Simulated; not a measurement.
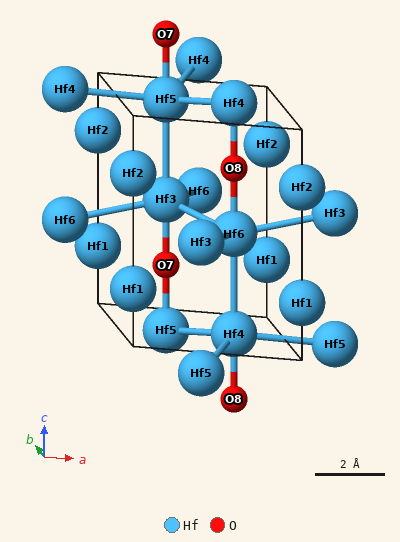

The structure as given in the input (ball-and-stick view of the cell of the calculation, seen slightly off an axis; bonded neighbours outside the cell are drawn too; atoms are numbered from 1 in the order of the input).

**Single-point calculation of Hf₃O**

System: Hf₃O (P6₃/mmc, 8 atoms in the cell).
Method: DFT, PBE, plane waves, PAW.

The structure was made by swapping elements on the sites of another compound; it need not be a known phase.

**The input**
```yaml
crystal:
  lattice:
    - [5.1683999647, 0.0, 0.0]
    - [-2.5841999823, 4.4759656663, 0.0]
    - [0.0, 0.0, 6.9050785618]
  atoms:
    - { symbol: Hf, position: [0.0, 0.0, 0.25] }
    - { symbol: Hf, position: [0.0, 0.0, 0.75] }
    - { symbol: Hf, position: [0.3333333333, 0.6666666667, 0.5329900977] }
    - { symbol: Hf, position: [0.6666666667, 0.3333333333, 0.0329900977] }
    - { symbol: Hf, position: [0.3333333333, 0.6666666667, 0.9670099023] }
    - { symbol: Hf, position: [0.6666666667, 0.3333333333, 0.4670099023] }
    - { symbol: O, position: [0.3333333333, 0.6666666667, 0.25] }
    - { symbol: O, position: [0.6666666667, 0.3333333333, 0.75] }
  symmetry: { detect: false }
basis:
  ecutwfc: 420
kpoints:
  mp_grid: { grid: [12, 12, 6] }
hamiltonian:
  xc: pbe
scf:
  occupations: { method: gaussian, width: 0.1 }
output:
  forces: true
  eigenvalues: true
  stress: true
```

Run on 1 thread of Intel Xeon @ 2.90GHz (Ice Lake), 192 GiB of memory available, shared host.

Command:
```bash
dft run input.yaml --threads 1 --pin off --max-ram 2560MiB --backend cpu --events-out ev --progress --plain --runs-dir out
```

**What the program printed**
```
Engine: dft, x86_64-unknown-linux-gnu
Pseudopotentials: kind: paw
Pseudopotential: Hf, paw, valence charge 26, recommended cutoff 420 eV (normal), Hf.paw
Pseudopotential: O, paw, valence charge 6, recommended cutoff 420 eV (normal), O.paw
Functional definition: PBE
  parameter kappa = 0.804
  parameter beta = 0.06672455060314922
  exchange = pbe_x(kappa = kappa, mu = beta*pi^2/3)
  correlation = pbe_c(beta = beta)
name one with --spill-dir DIR, on a local disk that has 456.9 MiB free on top of a fifth of its size, which is kept free (a 1 TiB disk: 205.25 GiB free)
with nothing else changed it takes a maximum of at least 2.70 GiB, with nothing to spare, and 2.97 GiB leaves up to a tenth: --max-ram 2.97GiB where that set the maximum, else more of the term that did, and with no share typed, where 2.97 GiB is over 0.88 of the host's memory or its container's limit, a share of 0.88 or more that holds the maximum too (--max-ram-frac F), where one does; The budget is ten elevenths of this run's memory maximum, which was set by `override`, `--max-ram`. Only more of that lifts it, as far as the next of its terms, where there is one: `probe`, the memory found free on the host or within its container's limit (plus what this process already holds); `hard-limit-fraction`, `--max-ram-frac`'s share of the host's memory or its container's limit, at most the whole. Or run on fewer --threads (every phase holds memory for each worker), or reduce the deck (k-points, bands, cutoff, basis.xc_grid; a resume cannot: its deck is fixed); --dry-run prints the memory plan (there is none under scf.eigensolver.kind: dense, nor of a phonons: deck that is refused for the q-mesh of its integrals; under relax.cell it leaves out what runs after the relaxation; the manual's page Python interface lists what else it leaves out, under The engine at run.memory_plan())
```

**Outcome**

```json
{"quantity": "outcome", "value": "refused by the program"}
{"quantity": "space group (tolerance 0.01 Å)", "value": "P6₃/mmc (194)"}
```

**What went wrong**

Settings chosen away from the usual ones: crystal.symmetry set to {"detect": false}. The program refused the input: “memory limit exceeded: the `scf loop` phase needs 2.70 GiB against the run's memory maximum of 2.50 GiB; largest carriers: wavefunctions 2.05 GiB, unmodelled-tail allowance 0.28 GiB, non-local projections 0.17 GiB, plane-wave basis 0.08 GiB, ion tables 0.04 GiB …”

Timing: the run behind this (8 atoms in its input) lasted 9.2 s of wall time on one thread of Intel Xeon Platinum 8375C (Ice Lake). The machine was shared, so the time is rough. The program was a development build.
